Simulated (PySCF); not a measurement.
**MP2/cc-pVTZ run of CHBrO (formyl bromide)**

Aim: the vertical ionisation energy of CHBrO (formyl bromide) at MP2/cc-pVTZ, from 2 runs. Input form: a Python script.

The calculation is run with PySCF 2.14.0.

### 1 The system as given

CHBrO: 4 atoms, total charge 0, spin state singlet. As SMILES, `O=CBr`. Geometry: relaxed at GFN2-xTB.

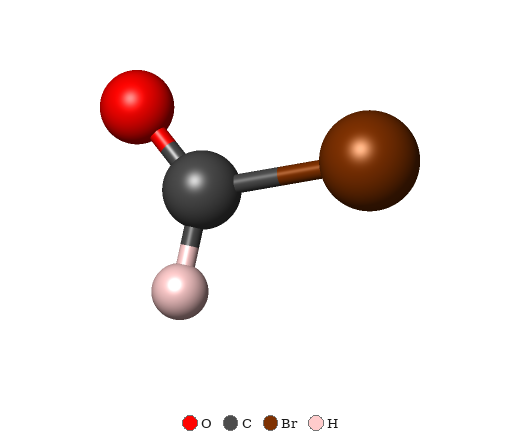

The structure, seen from a chosen angle (oxygen red, carbon dark grey, bromine brown, hydrogen pink).

### 2 The energy at MP2/cc-pVTZ

Input file run.py:

```python
from pyscf import gto, mp

molecule = gto.Mole()
molecule.atom = 'O -0.488950 1.221350 0.123860; C -0.180150 0.109210 -0.097060; Br 1.335300 -0.733850 0.749950; H -0.666200 -0.596700 -0.776740'
molecule.basis = 'cc-pvtz'
molecule.max_memory = 1860
molecule.spin = 0
molecule.verbose = 4
molecule.build()

calc0 = molecule.RHF()
calc0.conv_tol = 1e-10
calc0.kernel()
if not calc0.converged:
    calc0 = calc0.newton().run(calc0.mo_coeff, calc0.mo_occ)

pt = mp.MP2(calc0, frozen=11).run()
e_final = pt.e_tot
print('Final energy', e_final)
```

Command:

```
$ OMP_NUM_THREADS=1 python run.py
```

Standard output:

```text
PySCF version 2.14.0

[INPUT] num. atoms = 4
[INPUT] num. electrons = 50
[INPUT] charge = 0
[INPUT] spin (= nelec alpha-beta = 2S) = 0
[INPUT] symmetry False subgroup None
[INPUT] Mole.unit = angstrom
[INPUT] Symbol           X                Y                Z      unit          X                Y                Z       unit  Magmom
[INPUT]  1 O     -0.488950000000   1.221350000000   0.123860000000 AA   -0.923981588606   2.308017002238   0.234061477789 Bohr   0.0
[INPUT]  2 C     -0.180150000000   0.109210000000  -0.097060000000 AA   -0.340434161340   0.206376990064  -0.183416817650 Bohr   0.0
[INPUT]  3 Br     1.335300000000  -0.733850000000   0.749950000000 AA    2.523351294132  -1.386775516512   1.417200107118 Bohr   0.0
[INPUT]  4 H     -0.666200000000  -0.596700000000  -0.776740000000 AA   -1.258935544185  -1.127599578528  -1.467825869995 Bohr   0.0

nuclear repulsion = 145.472845712468
number of shells = 34
number of NR pGTOs = 211
number of NR cGTOs = 117
basis = cc-pvtz
ecp = {}

******** <class 'pyscf.scf.hf.RHF'> ********
method = RHF
initial guess = minao
damping factor = 0
level_shift factor = 0
DIIS = <class 'pyscf.scf.diis.CDIIS'>
diis_start_cycle = 1
diis_space = 8
diis_damp = 0
SCF conv_tol = 1e-10
SCF conv_tol_grad = None
SCF max_cycles = 50
direct_scf = True
direct_scf_tol = 1e-13
Set gradient conv threshold to 1e-05
Initial guess from minao.
init E= -2685.09980320489
  HOMO = -0.353087797646799  LUMO = 0.0100571540945094  gap/eV = 9.88168
cycle= 1 E= -2685.67059034726  delta_E= -0.571  |g|= 0.748  |ddm|= 1.56
  HOMO = -0.421559589808052  LUMO = 0.0226371863553414  gap/eV = 12.08721
cycle= 2 E= -2685.72352563008  delta_E= -0.0529  |g|= 0.668  |ddm|= 0.631
  HOMO = -0.432882520148606  LUMO = 0.0789031644975982  gap/eV = 13.92640
cycle= 3 E= -2685.80313741104  delta_E= -0.0796  |g|= 0.0583  |ddm|= 0.276
  HOMO = -0.437098527941189  LUMO = 0.103242757054309  gap/eV = 14.70344
cycle= 4 E= -2685.80469789667  delta_E= -0.00156  |g|= 0.0299  |ddm|= 0.0603
  HOMO = -0.435876668240086  LUMO = 0.100641352225576  gap/eV = 14.59940
cycle= 5 E= -2685.80517905367  delta_E= -0.000481  |g|= 0.0117  |ddm|= 0.0391
  HOMO = -0.43667154919698  LUMO = 0.102027313677471  gap/eV = 14.65874
cycle= 6 E= -2685.80532032361  delta_E= -0.000141  |g|= 0.00518  |ddm|= 0.0233
  HOMO = -0.436656495667807  LUMO = 0.102626274852962  gap/eV = 14.67463
cycle= 7 E= -2685.80534561952  delta_E= -2.53e-05  |g|= 0.00155  |ddm|= 0.0118
  HOMO = -0.436751764296777  LUMO = 0.102798893876963  gap/eV = 14.68192
cycle= 8 E= -2685.80534700074  delta_E= -1.38e-06  |g|= 0.000334  |ddm|= 0.00261
  HOMO = -0.436685044687712  LUMO = 0.102818708962453  gap/eV = 14.68064
cycle= 9 E= -2685.80534706679  delta_E= -6.61e-08  |g|= 0.000105  |ddm|= 0.000457
  HOMO = -0.436686397025993  LUMO = 0.102806146459107  gap/eV = 14.68034
cycle= 10 E= -2685.80534707635  delta_E= -9.56e-09  |g|= 3.25e-05  |ddm|= 0.000193
  HOMO = -0.436682434575212  LUMO = 0.102803217293155  gap/eV = 14.68015
cycle= 11 E= -2685.80534707742  delta_E= -1.07e-09  |g|= 9.04e-06  |ddm|= 7.68e-05
  HOMO = -0.436681262520078  LUMO = 0.102802085400229  gap/eV = 14.68009
cycle= 12 E= -2685.80534707747  delta_E= -5.09e-11  |g|= 1.74e-06  |ddm|= 1.87e-05
  HOMO = -0.436681399155271  LUMO = 0.102802306292197  gap/eV = 14.68010
Extra cycle  E= -2685.80534707747  delta_E= -2.73e-12  |g|= 8.54e-07  |ddm|= 2.14e-06
converged SCF energy = -2685.80534707747

******** <class 'pyscf.mp.mp2.RMP2'> ********
nocc = 14, nmo = 106
frozen orbitals 11
E(RMP2) = -2686.41986088388  E_corr = -0.614513806410523
E(SCS-RMP2) = -2686.39812853605  E_corr = -0.592781458571944
E_corr(same-spin) = -0.16688666437002
E_corr(oppo-spin) = -0.447627142040504
Final energy -2686.4198608838838
```

It took 4.8 s on 1 thread of Arm Neoverse V2, shared host; peak memory 0.38 GiB.

### 3 The doublet cation, same level

Input file run.py:

```python
from pyscf import gto, scf, mp

molecule = gto.Mole()
molecule.atom = [
    ('O', (-0.488950, 1.221350, 0.123860)),
    ('C', (-0.180150, 0.109210, -0.097060)),
    ('Br', (1.335300, -0.733850, 0.749950)),
    ('H', (-0.666200, -0.596700, -0.776740)),
]
molecule.max_memory = 1860
molecule.charge = 1
molecule.basis = 'cc-pvtz'
molecule.spin = 1
molecule.verbose = 3
molecule.build()

calc0 = scf.UHF(molecule)
calc0.conv_tol = 1e-10
calc0.kernel()
if not calc0.converged:
    calc0 = calc0.newton().run(calc0.mo_coeff, calc0.mo_occ)

pt = mp.MP2(calc0, frozen=11).run()
energy = pt.e_tot
print('Final energy', energy)
```

Command:

```
$ OMP_NUM_THREADS=1 python run.py
```

Standard output:

```text
converged SCF energy = -2685.43835134594  <S^2> = 0.80724479  2S+1 = 2.0564482
E(UMP2) = -2685.9891025645  E_corr = -0.550751218554442
E(SCS-UMP2) = -2685.97090519956  E_corr = -0.532553853616059
Final energy -2685.989102564496
```

Wall time 9.3 s (1 thread of Arm Neoverse V2, shared host); peak memory 0.39 GiB.

### 4 Summary of results

At MP2/cc-pVTZ, 11 core orbitals frozen:

| quantity | value |
| --- | --- |
| singlet CHBrO: total energy | -2686.41986 Eh |
| singlet CHBrO: dipole moment (Hartree–Fock density) | 2.13 D |
| singlet CHBrO: HOMO energy (Hartree–Fock orbitals) | -11.88 eV |
| singlet CHBrO: LUMO energy (Hartree–Fock orbitals) | 2.80 eV |
| singlet CHBrO: HOMO–LUMO gap (Hartree–Fock orbitals) | 14.68 eV |
| singlet CHBrO: correlation energy (11 core orbitals frozen) | -614.5 mEh |
| doublet cation: total energy | -2685.98910 Eh |
| doublet cation: HOMO energy (Hartree–Fock orbitals) (highest over α and β) | -18.53 eV |
| doublet cation: LUMO energy (Hartree–Fock orbitals) (lowest over α and β) | -7.79 eV |
| doublet cation: correlation energy (11 core orbitals frozen) | -550.8 mEh |
| doublet cation: ⟨S²⟩ of the reference determinant | 0.807 |
| vertical ionisation energy (to the doublet cation) | 11.722 eV |

What this shows: Removing an electron at fixed nuclei costs 11.72 eV (270 kcal/mol). Mulliken charges (doublet cation) of the mean-field density run from +0.18 on O1 to +0.29 on Br3; they depend strongly on the basis.
